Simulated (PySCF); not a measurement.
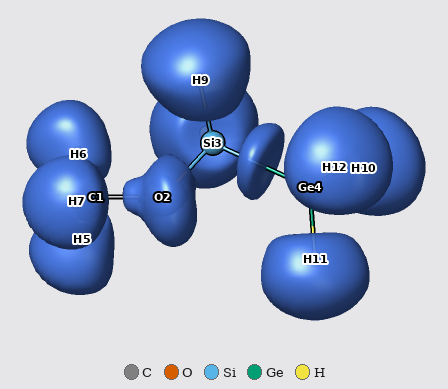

CH$_{8}$GeOSi (SMILES CO[SiH2][GeH3]). Isosurface of the ELF at 0.75 (blue), seen at a tilt. Only the valence region is drawn (cores and ρ < 0.01 e/Å³ removed).

Geometry: GFN2-xTB.

All numbers below come from PBE0/def2-SVPD, SCF density, gas phase (PySCF 2.14.0).

```xyz
12

C     2.2221    0.4311    0.1024
O     0.8293    0.4500    0.0253
Si   -0.1938   -0.8031    0.0204
Ge   -2.2277    0.2877   -0.1333
H     2.6352    0.8861   -0.8000
H     2.6075   -0.5845    0.1967
H     2.5380    1.0136    0.9699
H     0.0747   -1.7123   -1.1023
H    -0.0443   -1.6201    1.2329
H    -3.2614   -0.5422   -0.8358
H    -2.2758    1.5901   -0.8711
H    -2.9025    0.6028    1.1690
```

**What do the ELF domains correspond to?**

The ELF exceeds this value in one region between bonded Ge–Si atoms (shared pairs), eight regions around hydrogen nuclei and one region on O in which the atom's valence shell and bonds are merged.

Values along some short contacts:
C–O (1.40 Å): the ELF peaks at about 0.90 between the atoms; a polar covalent bond. Si–O (1.62 Å): the ELF peaks at about 0.85 between the atoms, as expected for a short, strongly polar bond.

Timing: the TDDFT PBE0/def2-SVPD run behind this (12 atoms in its input) took 35 s of wall time on one thread of Arm Neoverse N1, with a peak memory of 0.78 GiB. The host was shared, so the time is rough.
